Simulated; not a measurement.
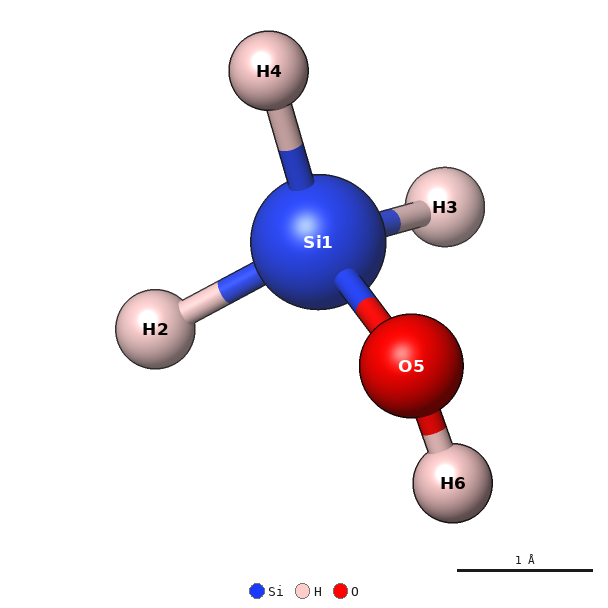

Atoms carry their numbers in the input. The geometry was computed by an optimisation with PBE0-D4/def2-TZVP.

Give the bond lengths.

```tsv
bond	length (Å)
Si1–H2	1.489
Si1–H3	1.489
Si1–H4	1.480
Si1–O5	1.648
O5–H6	0.958
```

The PBE0-D4/def2-TZVP relaxation behind this (6 atoms in its input) needed 2.5 s of wall time on 4 threads of Arm Neoverse V2. The host was shared with other jobs. The program was a development build.
